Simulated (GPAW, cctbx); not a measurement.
# What bonds do to a routine refinement of CsCdCl₃

CsCdCl₃, cubic, space group Pm3̄m (No. 221), a = 5.314 Å. X-ray intensities were simulated from a PBE density from GPAW (a 450 eV cutoff and 4 × 4 × 4 k-points), with known thermal motion and noise (60,000 counts for the strongest reflection, and 0.5 % on top), and then refined in cctbx with spherical atoms, as is usual. The goodness of fit tells how far the misfit exceeds the noise, for three ranges of the data; d is the spacing of the reflecting planes.

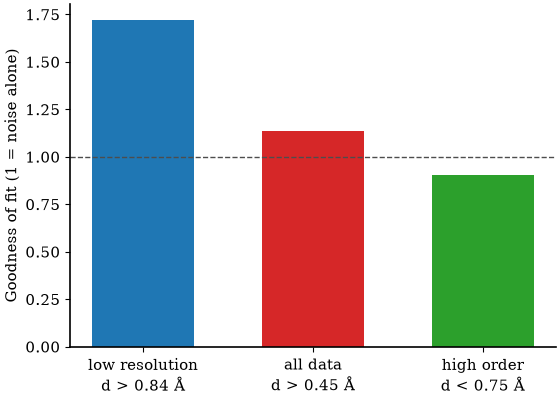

With the low-resolution data alone the goodness of fit is 1.7, with the high-order data 0.9. The shared and shifted outer electrons show at low angles; at high angles the cores do nearly all of the scattering, and they stay spherical. In all three fits the displacement parameters stay within 5 % or three standard uncertainties of the true ones.

Whether CsCdCl₃ takes this structure at room conditions isn't tested here.

Run times and hardware (CsCdCl3), on shared hosts:

| program | run | level | atoms | k-mesh | cutoff | hardware | runs | wall time |
| --- | --- | --- | --- | --- | --- | --- | --- | --- |
| GPAW | SCF and density | PBE | 5 | 4×4×4 | 450 eV | 4 MPI ranks of AMD EPYC 7B13 (Zen 3) | 1 | 9.5 s |
| cctbx | simulated reflections | – | – | – | – | 1 thread of AMD EPYC 7B13 (Zen 3) | 1 | 0.28 s |
| cctbx | refinement | – | – | – | – | 1 thread of AMD EPYC 7B13 (Zen 3) | 3 | 0.33 to 0.41 s each |

Each time is that of one step. Some steps read the files of earlier runs, which need not all be listed here.
